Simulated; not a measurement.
# Sb monolayer: phonons and vibrational spectra

How does Sb monolayer vibrate, and is this structure a minimum?

Calculated with an electronic-structure code; DFT PBEsol, scalar-relativistic, plane waves, PAW.

## Step 1: Starting point

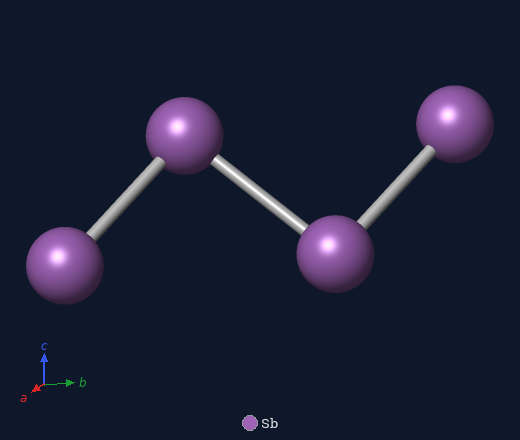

The cell as given, slightly off an axis (antimony purple). 1×2×1 cells are drawn.

The cell holds 2 atoms: 2 Sb. Cell: a = 4.120 Å, b = 4.120 Å, c = 20.000 Å, α = 90.0°, β = 90.0°, γ = 120.0°. Vacuum lies along c.

## Step 2: Bringing the structure to rest

The cell and atoms are relaxed, since residual forces and stress would shift the frequencies.

The program solves this slab on a cell height of its own, 27.1 Å, in place of the one typed.

input.yaml

```yaml
crystal:
  lattice:
    - [4.12, 0.0, 0.0]
    - [-2.06, 3.56802, 0.0]
    - [0.0, 0.0, 20.0]
  atoms:
    - { symbol: Sb, position: [0.333333, 0.666667, 0.541] }
    - { symbol: Sb, position: [0.666667, 0.333333, 0.459] }
  periodic: [true, true, false]
kpoints:
  mp_grid: { grid: [9, 9, 1] }
hamiltonian:
  xc: pbesol
scf:
  occupations: { method: gaussian, width: 0.02 }
output:
  forces: true
  stress: true
  eigenvalues: true
  write_density: true
  write_potential: true
  elf: true
  volumetric_format: npy
relax:
  adjacent_minimum: "off"
  f_tol: 0.005
  max_steps: 80
  cell: { stress_2d_tol: 0.02 }
```

Command:

```bash
dft run input.yaml --threads 8 --pin off --max-ram 14336MiB --backend cpu --events-out ev --progress --plain --runs-dir out
```

Numbers of over 12 decimals in the logs are rounded to 6 here.

The program printed:

```text
Warning: crystal.periodic: the lattice vector that does not repeat stood 0.000° off the slab's normal, 20.000 Å along it as the deck builds it. The run solves the slab on a vector along the normal, 27.080 Å long, with every atom where it was (on the deck's vector they left 18.36 Å outside them, and the widest stretch free of ions among them is 1.64 Å). A fractional position that the run reports is one of the run's ce [...]
Warning: the atoms were moved onto the symmetric positions of the space group found under crystal.symmetry.tolerance 1.0e-5 (fractional; no operation is sought that the atoms, as they stand in a round, miss by more than twice it, and no atom is moved by as much as it), and the run uses the moved positions. Before a round's move an operation carried an atom to 4.12e-6 Å from where it should land, the largest such dist [...]
crystal.periodic: the lattice vector that does not repeat stood 0.000° off the slab's normal, 20.000 Å along it as the deck builds it. The run solves the slab on a vector along the normal, 27.080 Å long, with every atom where it was (on the deck's vector they left 18.36 Å outside them, and the widest stretch free of ions among them is 1.64 Å). A fractional position that the run reports is one of the run's cell, which [...]
Engine: dft, x86_64-unknown-linux-gnu
Pseudopotentials: kind: paw
Pseudopotential: Sb, paw, valence charge 15, recommended cutoff 420 eV (normal), Sb.paw
Functional definition: PBEsol
  exchange = pbesol_x
  correlation = pbesol_c
Crystal: 2 atoms, lattice volume = 398.083 Å³
Basis set: ecut = 420 eV, 7687 PW (Γ), exchange–correlation on 60×60×384 points (8 copies of the dense FFT grid, shifted against one another)
Bands: 19, of which v1, the nominal top of the filled ones, is band 15 counted from 1 (14 counted from 0)
Symmetry: 12 space group operations
Space group: P-3m1 (ITA 164), of the structure as read, at distance tolerance 7.4e-5 Å
k-points: 12 of 81
Non-local potential: Sb, projectors of the file, l = 0: 2, l = 1: 2, l = 2: 2, l = 3: 2
PAW form: soft (Blöchl's): semilocal exchange-correlation on the pseudo side does not see the compensation charge
PAW frozen core: Sb, regenerated for the run's functional, and the local potential with it (the file was generated under x = pbe(κ = 0.804, μ = 0.219515), c = pbe(β = 0.066725))
PAW one-centre angular grid: Sb, 590 points (default); XC on 64 Gauss nodes
Initial density: superposition of atomic densities (neutral atoms: chi_scale 0, normalization atom), corrected by the library's trained network
Initial wavefunctions: pseudopotential atomic-orbital guess
Functional: x = pbesol(κ = 0.804, μ = 0.123457), c = pbesol(β = 0.046)
SCF iter   1: F=—  HF=-12815.787135 eV  |F-HF|=—  |Δ(HF+E_count)|=         —  Δρ=1.08e-3  dr2=7.86e-3  ethr=1.77e-3  ⟨swp⟩=14.8  Hψ=1966  notcnv=0
preconditioner: auto → Resta (q_TF=auto, 1.773 Å⁻¹)  ε∞=1.6  [insulator: Δε(μ)=1.283 eV  Ē_g=7.866 eV  σ=0.020 eV  W_gap=1.00  n_scr=20 (ndim 8)  ℏωp=5.9 eV  f_vac=0.777  D(μ)=0.00/eV (n_scr^D=0)  ε∞_Penn≈1.6  vacuum switching on, ρ_ref=4.5e-3 e/Å³]
SCF iter   2: F=—  HF=-12815.784674 eV  |F-HF|=—  |Δ(HF+E_count)|=   2.46e-3  Δρ=6.62e-4  dr2=1.91e-3  ethr=2.62e-5  ⟨swp⟩=4.3  Hψ=670  notcnv=0
SCF iter   3: F=—  HF=-12815.785459 eV  |F-HF|=—  |Δ(HF+E_count)|=   7.85e-4  Δρ=2.49e-4  dr2=2.13e-4  ethr=6.37e-6  ⟨swp⟩=3.3  Hψ=521  notcnv=0
SCF iter   4: F=—  HF=-12815.785350 eV  |F-HF|=—  |Δ(HF+E_count)|=   1.09e-4  Δρ=5.90e-5  dr2=1.60e-5  ethr=7.11e-7  ⟨swp⟩=3.0  Hψ=462  notcnv=0
SCF iter   5: F=—  HF=-12815.785404 eV  |F-HF|=—  |Δ(HF+E_count)|=   5.45e-5  Δρ=3.39e-5  dr2=4.16e-6  ethr=5.33e-8  ⟨swp⟩=3.0  Hψ=506  notcnv=0
iter 6 did not close the SCF: its close was put off until two iterations running show no level that it waits for move by more than its bar (scf_convergence_deferred on its scf_iter line)
SCF iter   6: F=-12815.785404 eV  HF=-12815.785404 eV  |F-HF|=2.20e-9  |Δ(HF+E_count)|=   9.16e-7  Δρ=3.59e-6  dr2=5.00e-8  ethr=3.33e-10  ⟨swp⟩=16.2  Hψ=2522  notcnv=0
SCF iter   7: F=-12815.785404 eV  HF=-12815.785404 eV  |F-HF|=5.10e-9  |Δ(HF+E_count)|=   2.32e-8  Δρ=5.63e-7  dr2=1.66e-9  ethr=1.67e-10  ⟨swp⟩=9.2  Hψ=1625  notcnv=0
SCF 1 converged in 7 iterations: F = -12815.785404 eV  dr2 = 1.66e-9
  greatest PAW one-centre occupation: 0.996 electrons in one spin orbital (limit 2), on the Sb atom at site 1 (counted from 0), in its partial waves of l = 2
relax step   1: F+E_penalty+E_count = -12815.78540359 eV  Δ(F+E_penalty+E_count) = +0.000e0 eV  max|allowed force component| = 3.030e-1 eV/Å  Δτ_max = 0.0000 Å  P = -0.974 N/m  Ω = 398.083 Å³  fix = [c, alpha, beta]  reactions: c -0.000 N/m  (7 SCF iters, dr2 threshold 1.00e-7 eV, accepted)
Crystal: 2 atoms, lattice volume = 391.288 Å³
Basis set: ecut = 420 eV, 7615 PW (Γ), exchange–correlation on 60×60×384 points (8 copies of the dense FFT grid, shifted against one another)
Initial density: handed on by an earlier stage of this run
Initial wavefunctions: those handed on with the density
iter 1 solved again at ethr=2.43e-5 eV; its pass at ethr=3.10e-3 eV (dr2=7.29e-3 eV) is discarded
SCF iter   1: F=—  HF=-12815.783859 eV  |F-HF|=—  |Δ(HF+E_count)|=         —  Δρ=9.78e-4  dr2=6.56e-3  ethr=2.43e-5  ⟨swp⟩=3.2  Hψ=1885  notcnv=0
preconditioner: auto → Resta (q_TF=auto, 1.778 Å⁻¹)  ε∞=1.5  [insulator: Δε(μ)=1.440 eV  Ē_g=8.084 eV  σ=0.020 eV  W_gap=1.00  n_scr=20 (ndim 8)  ℏωp=5.9 eV  f_vac=0.780  D(μ)=0.00/eV (n_scr^D=0)  ε∞_Penn≈1.5  vacuum switching on, ρ_ref=4.7e-3 e/Å³]
SCF iter   2: F=—  HF=-12815.781870 eV  |F-HF|=—  |Δ(HF+E_count)|=   1.99e-3  Δρ=5.06e-4  dr2=7.44e-4  ethr=2.19e-5  ⟨swp⟩=4.1  Hψ=509  notcnv=0
SCF iter   3: F=—  HF=-12815.781696 eV  |F-HF|=—  |Δ(HF+E_count)|=   1.74e-4  Δρ=1.27e-4  dr2=6.28e-5  ethr=2.48e-6  ⟨swp⟩=2.9  Hψ=445  notcnv=0
SCF iter   4: F=—  HF=-12815.781722 eV  |F-HF|=—  |Δ(HF+E_count)|=   2.62e-5  Δρ=2.12e-5  dr2=1.60e-6  ethr=2.09e-7  ⟨swp⟩=3.7  Hψ=470  notcnv=0
SCF iter   5: F=-12815.781723 eV  HF=-12815.781723 eV  |F-HF|=2.13e-8  |Δ(HF+E_count)|=   5.73e-7  Δρ=3.72e-6  dr2=5.68e-8  ethr=6.67e-10  ⟨swp⟩=19.7  Hψ=2369  notcnv=0
SCF 2 converged in 5 iterations: F = -12815.781723 eV  dr2 = 5.68e-8
relax step   2: F+E_penalty+E_count = -12815.78172257 eV  Δ(F+E_penalty+E_count) = +3.681e-3 eV  max|allowed force component| = 5.874e-1 eV/Å  Δτ_max = 0.0419 Å  P = +0.105 N/m  Ω = 391.288 Å³  energy of the carried Pulay correction = +2.189e-4 eV  fix = [c, alpha, beta]  (5 SCF iters, dr2 threshold 2.00e-7 eV, rejected (line search))
Crystal: 2 atoms, lattice volume = 394.127 Å³
Basis set: ecut = 420 eV, 7627 PW (Γ), exchange–correlation on 60×60×384 points (8 copies of the dense FFT grid, shifted against one another)
iter 1 solved again at ethr=1.21e-5 eV; its pass at ethr=3.10e-3 eV (dr2=3.64e-3 eV) is discarded
SCF iter   1: F=—  HF=-12815.797742 eV  |F-HF|=—  |Δ(HF+E_count)|=         —  Δρ=7.10e-4  dr2=3.62e-3  ethr=1.21e-5  ⟨swp⟩=2.8  Hψ=1872  notcnv=0
preconditioner: auto → Resta (q_TF=auto, 1.776 Å⁻¹)  ε∞=1.6  [insulator: Δε(μ)=1.305 eV  Ē_g=7.951 eV  σ=0.020 eV  W_gap=1.00  n_scr=20 (ndim 8)  ℏωp=5.9 eV  f_vac=0.777  D(μ)=0.00/eV (n_scr^D=0)  ε∞_Penn≈1.6  vacuum switching on, ρ_ref=4.6e-3 e/Å³]
SCF iter   2: F=—  HF=-12815.796627 eV  |F-HF|=—  |Δ(HF+E_count)|=   1.12e-3  Δρ=3.65e-4  dr2=3.77e-4  ethr=1.21e-5  ⟨swp⟩=3.4  Hψ=482  notcnv=0
SCF iter   3: F=—  HF=-12815.796538 eV  |F-HF|=—  |Δ(HF+E_count)|=   8.91e-5  Δρ=1.03e-4  dr2=3.70e-5  ethr=1.26e-6  ⟨swp⟩=2.8  Hψ=415  notcnv=0
SCF iter   4: F=—  HF=-12815.796534 eV  |F-HF|=—  |Δ(HF+E_count)|=   3.82e-6  Δρ=1.51e-5  dr2=8.52e-7  ethr=1.23e-7  ⟨swp⟩=3.2  Hψ=435  notcnv=0
SCF iter   5: F=—  HF=-12815.796571 eV  |F-HF|=—  |Δ(HF+E_count)|=   3.68e-5  Δρ=2.32e-6  dr2=3.11e-8  ethr=2.84e-9  ⟨swp⟩=3.4  Hψ=443  notcnv=0
SCF iter   6: F=—  HF=-12815.796571 eV  |F-HF|=—  |Δ(HF+E_count)|=   1.38e-8  Δρ=6.93e-7  dr2=1.47e-9  ethr=1.04e-10  ⟨swp⟩=3.5  Hψ=481  notcnv=0
SCF iter   7: F=—  HF=-12815.796571 eV  |F-HF|=—  |Δ(HF+E_count)|=   1.75e-9  Δρ=1.06e-7  dr2=4.28e-11  ethr=4.89e-12  ⟨swp⟩=3.1  Hψ=470  notcnv=0
SCF iter   8: F=-12815.796571 eV  HF=-12815.796571 eV  |F-HF|=9.09e-12  |Δ(HF+E_count)|=  1.13e-10  Δρ=1.12e-8  dr2=3.51e-13  ethr=1.00e-12  ⟨swp⟩=12.0  Hψ=1551  notcnv=0
SCF 3 converged in 8 iterations: F = -12815.796571 eV  dr2 = 3.51e-13
relax step   3: F+E_penalty+E_count = -12815.79657055 eV  Δ(F+E_penalty+E_count) = -1.117e-2 eV  max|allowed force component| = 3.112e-2 eV/Å  Δτ_max = 0.0117 Å  P = -0.576 N/m  Ω = 394.127 Å³  energy of the carried Pulay correction = +1.270e-4 eV  fix = [c, alpha, beta]  reactions: c -0.000 N/m  (8 SCF iters, accepted)
[...]
relax step   4: F+E_penalty+E_count = -12815.80212597 eV  Δ(F+E_penalty+E_count) = -5.555e-3 eV  max|allowed force component| = 1.728e-1 eV/Å  Δτ_max = 0.0202 Å  P = -0.017 N/m  Ω = 380.975 Å³  energy of the carried Pulay correction = +5.585e-4 eV  fix = [c, alpha, beta]  reactions: c -0.000 N/m  (5 SCF iters, dr2 threshold 2.00e-7 eV, accepted)
[...]
relax step   5: F+E_penalty+E_count = -12815.80399040 eV  Δ(F+E_penalty+E_count) = -1.864e-3 eV  max|allowed force component| = 1.812e-3 eV/Å  Δτ_max = 0.0111 Å  P = +0.015 N/m  Ω = 383.018 Å³  energy of the carried Pulay correction = +4.905e-4 eV  fix = [c, alpha, beta]  reactions: c +0.000 N/m  (5 SCF iters, dr2 threshold 2.00e-7 eV, accepted)
Initial wavefunctions: pseudopotential atomic-orbital guess (no wavefunctions were taken with the density)
iter 1 solved again at ethr=1.25e-6 eV; its pass at ethr=3.10e-3 eV (dr2=3.76e-4 eV) is discarded
SCF iter   1: F=—  HF=-12815.803425 eV  |F-HF|=—  |Δ(HF+E_count)|=         —  Δρ=1.58e-5  dr2=1.32e-7  ethr=1.25e-6  ⟨swp⟩=4.7  Hψ=2646  notcnv=0
eigensolver tolerance schedule: the retry pair's looser diagonalisation over-reported the residual by 2853.37 of it (diagonalisation noise at an unbounded share of the residual, at the tolerance the schedule requests for it); recorded, not acted on — ethr = c·dr2/N_el stays at c = 1.0e-1
preconditioner: auto → none  [insulator: Δε(μ)=1.149 eV  Ē_g=8.015 eV  σ=0.020 eV  W_gap=1.00  n_scr=14 (ndim 8)  ℏωp=6.0 eV  f_vac=0.776  D(μ)=0.00/eV (n_scr^D=0)  ε∞_Penn≈1.6]
SCF iter   2: F=—  HF=-12815.803463 eV  |F-HF|=—  |Δ(HF+E_count)|=   3.82e-5  Δρ=7.95e-6  dr2=3.45e-8  ethr=4.39e-10  ⟨swp⟩=5.5  Hψ=705  notcnv=0
SCF iter   3: F=—  HF=-12815.803464 eV  |F-HF|=—  |Δ(HF+E_count)|=   6.69e-8  Δρ=1.17e-6  dr2=4.56e-9  ethr=1.15e-10  ⟨swp⟩=2.0  Hψ=408  notcnv=0
SCF iter   4: F=—  HF=-12815.803464 eV  |F-HF|=—  |Δ(HF+E_count)|=   1.96e-9  Δρ=2.94e-7  dr2=1.93e-10  ethr=1.52e-11  ⟨swp⟩=3.0  Hψ=474  notcnv=0
SCF iter   5: F=—  HF=-12815.803464 eV  |F-HF|=—  |Δ(HF+E_count)|=  1.46e-11  Δρ=9.94e-8  dr2=6.63e-11  ethr=1.00e-12  ⟨swp⟩=3.0  Hψ=468  notcnv=0
SCF iter   6: F=-12815.803464 eV  HF=-12815.803464 eV  |F-HF|=2.55e-11  |Δ(HF+E_count)|=  7.28e-12  Δρ=3.02e-8  dr2=9.53e-13  ethr=1.00e-12  ⟨swp⟩=9.2  Hψ=1687  notcnv=0
SCF 6 converged in 6 iterations: F = -12815.803464 eV  dr2 = 9.53e-13
relax step   6: F+E_penalty+E_count = -12815.80346354 eV  Δ(F+E_penalty+E_count) = +5.269e-4 eV  max|allowed force component| = 1.685e-3 eV/Å  Δτ_max = 0.0000 Å  P = +0.016 N/m  Ω = 383.018 Å³  fix = [c, alpha, beta]  reactions: c +0.000 N/m  stress off target by 1.65e-2 N/m on what of the cell is left free  SCF on the basis re-selected at this cell (its energy is not comparable with the rows above)  (6 SCF iters)
basis re-selected at this cell: Δ(F+E_penalty+E_count) = +5.269e-4 eV, ΔP = +0.002 N/m vs the last step (what re-selecting the basis moved, of the pressure what is left beyond the Pulay correction that the steps carried, after the strain that the cell walked since its last selection, with what the two solves' SCF thresholds leave and, on support functions, any second-order correction that the steps lacked; it is no m [...]
SCF converged after 6 iterations
Free energy (F): -12815.803464 eV
Harris-Foulkes:  -12815.803464 eV  (|F-HF|=2.55e-11)
Internal energy: -12815.803464 eV  (E = F + TS)
E sigma→0 (E₀):  -12815.803464 eV
Fermi energy:    -4.190024 eV
--- Per-component energies (eV) ---
  E_band       = -758.887199
  E_kinetic    = 414.385022
  E_local      = -35934.786039  (includes V_loc(G=0)·N_el)
  E_nonlocal   = 728.220884
  E_hartree    = 17606.624336
  E_xc         = -274.039477
  E_vxc        = -191.909374  (∫ρ·V_xc dr)
  E_paw        = -8999.228178  (= ΣΔE_a)
  E_vpaw       = -988.046423  (= ΣTr[D̂ρ^β])
  E_aug_tail   = -0.000004  (compensation charges beyond the density's cutoff)
  E_ewald      = 13642.356278
  E_core_change = 0.663714  (= ΣΔE_core)
  E_smearing   = -0.000000  (= −TS)
  E_closure    = -0.000000  (closes the sum)
  Σ components = -12815.803464   (vs F -12815.803464, Δ=0.00e0)
--- Forces (eV/Å), atoms counted from 1 ---
  atom   1  Sb    -0.00000000     0.00000000    -0.00168550
  atom   2  Sb     0.00000000    -0.00000000     0.00168550
  max |Σ_I F_I| component: 9.25e-18 eV/Å
--- 2D stress c σ (N/m, compression-positive) ---
        0.016476      -0.000000       0.000000
       -0.000000       0.016476       0.000000
        0.000000       0.000000       0.000000
  P = ½ c Tr σ = 0.0165 N/m
--- Band table (eV; the first three rows and the last of 12) ---
  k-point 0: bands = [... 11 lower, -11.2688, -5.5800, -4.7646, -4.7646, -3.0841, -1.9433, -1.9433, -0.4945]
  k-point 1: bands = [... 11 lower, -11.2498, -5.9315, -5.5145, -5.0731, -2.6650, -1.8260 (-1.8260°), -1.6567, -0.3059]
  k-point 2: bands = [... 11 lower, -11.3104, -7.3518, -5.6487, -5.4357, -3.3821, -1.2673 (-1.2673°), -1.2261, 0.0081]
  k-point 11: bands = [... 11 lower, -13.4257, -8.5708, -6.7457, -6.7457, -3.4773, -1.2127, -1.2127, 1.8261]
  ° read free of the cell's end (the report's vacuum.weakly_bound_levels)
--- Relaxed structure (5 steps of the walk, 4 accepted, 1 SCFs on fresh bases) ---
  F+E_penalty+E_count = -12815.80346354 eV   max|allowed force component| = 1.685e-3 eV/Å   (the final SCF, on the basis selected at the relaxed cell)
  cell:  # Å, volume = 383.0181 Å³
    - [4.041290, 0, 0]
    - [-2.020645, 3.499860, 0]
    - [0, 0, 27.080000]
  atoms:
    - { symbol: Sb, position: [0.333333, 0.666667, 0.399462] }
    - { symbol: Sb, position: [0.666667, 0.333333, 0.339090] }
```

The job ended after 8.7 s (8 threads of Intel Xeon Platinum 8488C (Sapphire Rapids), shared host; peak memory 0.9 GiB; 54 s of CPU time).

Relaxation path:

```
step  energy less that of the first step (eV)  largest force component (eV/Å)  volume (Å³)
   1                                   0.0000                          0.3030       398.08
   2                                   0.0037                          0.5874       391.29
   3                                  -0.0112                          0.0311       394.13
   4                                  -0.0167                          0.1728       380.97
   5                                  -0.0186                          0.0018       383.02
  6*                                  -0.0181                          0.0017       383.02
```

Relaxation steps marked * repeat the geometry before them on a plane-wave basis chosen anew for their cell, so energy and pressure can jump there. Relaxation step 2 was tried and not accepted.

Forces are held to the 12 operations that the run works with; a distortion that breaks them can't arise in this run.

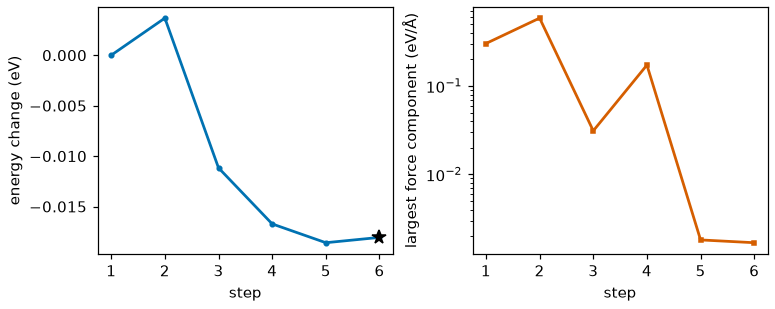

Energy and largest force along the relaxation. Stars mark steps on a basis chosen anew.

```
cell as run  before  after  change
      a (Å)   4.120  4.041  -1.9 %
      b (Å)   4.120  4.041  -1.9 %
```

The relaxed structure:

```xyz
2
Lattice="4.0413 0.0000 0.0000 -2.0206 3.4999 0.0000 0.0000 0.0000 27.0800" Properties=species:S:1:pos:R:3
Sb    0.0000    2.3332   10.8174
Sb    2.0206    1.1666    9.1826
```

This step gave:

- gap on the k-mesh: 1.149 eV
- direct gap on mesh: 1.680 eV
- area per atom: 7.072 Å²

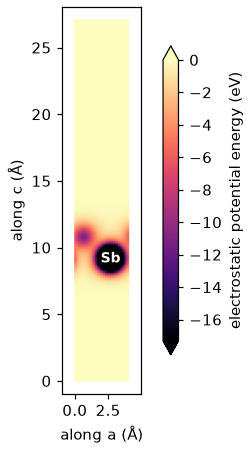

Electrostatic potential energy in the ac plane at fractional y = 0.333, with atoms of Sb within 0.2 Å of it. With pseudopotentials it is smooth inside the atoms' cores, unlike the true potential.

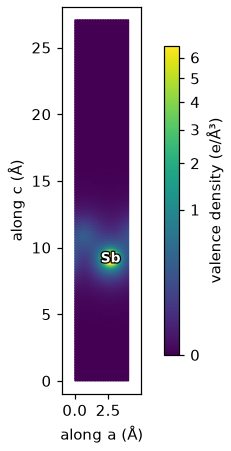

Valence density in the ac plane at fractional y = 0.333, with atoms of Sb within 0.2 Å of it. It is the smooth field of the valence electrons, not physical close to the nuclei. The colour scale is stretched toward low values.

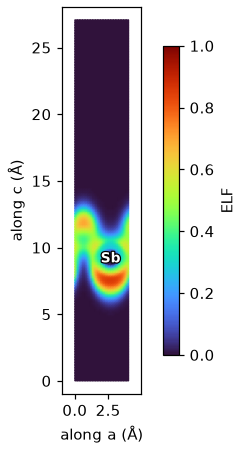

ELF in the ac plane at fractional y = 0.333, with atoms of Sb within 0.2 Å of it. It is the smooth field of the valence electrons, not physical close to the nuclei.

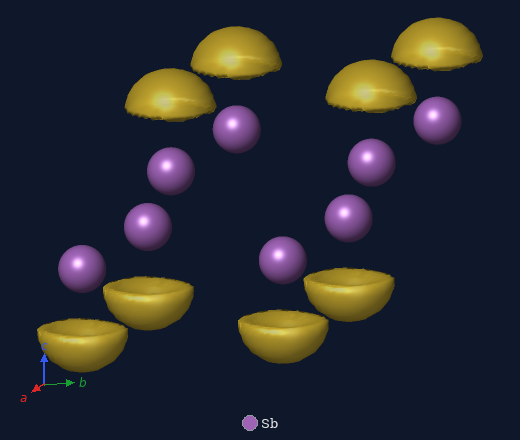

Surface of ELF = 0.78. 2×2×1 cells are drawn.

The relaxation ends with a largest force component of 0.0017 eV/Å.

## Step 3: Tight relaxation

Phonons need a cell at rest on their own settings, so the relaxation is repeated with tight tolerances on forces and stress on the k mesh and occupations of the first response run.

input.yaml, the sections that differ from step 2:

```yaml
crystal:
  lattice:
    - [4.0412897902, 0.0, 0.0]
    - [-2.0206448951, 3.4998596223, 0.0]
    - [0.0, 0.0, 27.08]
  atoms:
    - { symbol: Sb, position: [0.3333333333, 0.6666666667, 0.3994620069] }
    - { symbol: Sb, position: [0.6666666667, 0.3333333333, 0.3390904303] }
  periodic: [true, true, false]
scf:
  occupations: { method: fixed }
relax:
  adjacent_minimum: "off"
  f_tol: 0.001
  max_steps: 60
  cell: { stress_2d_tol: 0.002 }
# kpoints, hamiltonian, output: as in step 2
```

The program printed:

```text
[...]
Crystal: 2 atoms, lattice volume = 383.018 Å³
Basis set: ecut = 420 eV, 7519 PW (Γ), exchange–correlation on 60×60×384 points (8 copies of the dense FFT grid, shifted against one another)
Bands: 19, of which v1, the nominal top of the filled ones, is band 15 counted from 1 (14 counted from 0)
Symmetry: 12 space group operations
[...]
k-points: 12 of 81
[...]
° read free of the cell's end (the report's vacuum.weakly_bound_levels)
--- Relaxed structure (4 steps of the walk, 4 accepted, 1 SCFs on fresh bases) ---
[...]
cell:  # Å, volume = 383.3453 Å³
    - [4.043016, 0, 0]
    - [-2.021508, 3.501354, 0]
    - [0, 0, 27.08]
  atoms:
    - { symbol: Sb, position: [0.333333, 0.666667, 0.399447] }
    - { symbol: Sb, position: [0.666667, 0.333333, 0.339106] }
[key lines of the parts left out:]
SCF converged after 8 iterations
Free energy (F): -12815.803465 eV
Fermi energy:    -4.770701 eV
P = ½ c Tr σ = 0.0001 N/m
```

It took 6.8 s on 8 threads; peak memory 0.89 GiB; 40 s of CPU time.

Little changed from the start: no atom moved by 0.005 Å and no cell edge by 0.1 %.

Numbers from this step:

| Property | Result |
| --- | --- |
| gap on the k-mesh | 1.155 eV |
| direct gap on mesh | 1.678 eV |
| area per atom | 7.078 Å² |

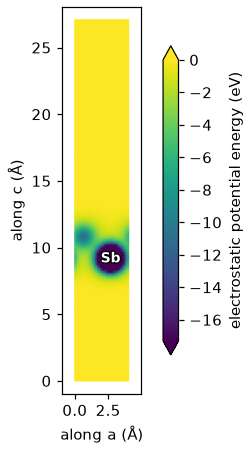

Electrostatic potential energy in the ac plane at fractional y = 0.333, with atoms of Sb within 0.2 Å of it. With pseudopotentials it is smooth inside the atoms' cores, unlike the true potential.

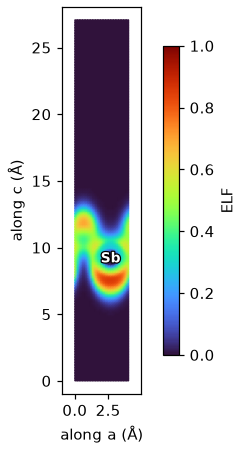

ELF in the ac plane at fractional y = 0.333, with atoms of Sb within 0.2 Å of it. It is the smooth field of the valence electrons, not physical close to the nuclei.

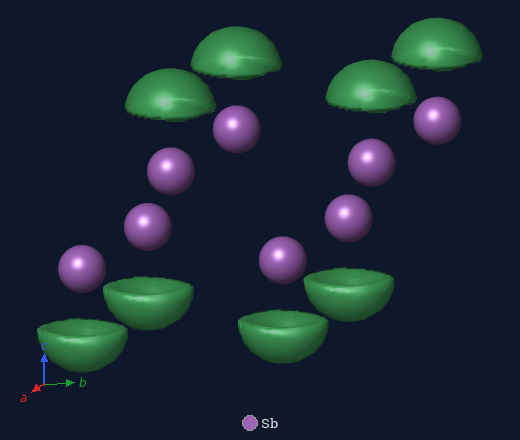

Surface of ELF = 0.78. 2×2×1 cells are drawn.

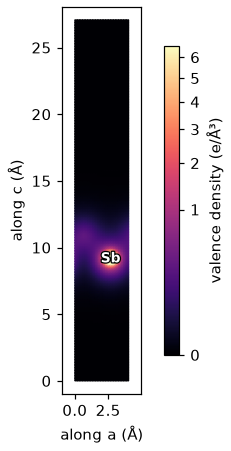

Valence density in the ac plane at fractional y = 0.333, with atoms of Sb within 0.2 Å of it. It is the smooth field of the valence electrons, not physical close to the nuclei. The colour scale is stretched toward low values.

The largest force component left is 0.044 meV/Å, within the tolerances set.

(Part 1 of 3 ends here.)

[Logs are printed without paths, hosts, clocks, repeated set-up lines and the standing remarks that a program may print on its own settings, such as how far it seeks lower states.]

[Hosts, paths, dates, database ids (printed as entryN), source tags and the programs' standing remarks are cut or masked in the printed files.]
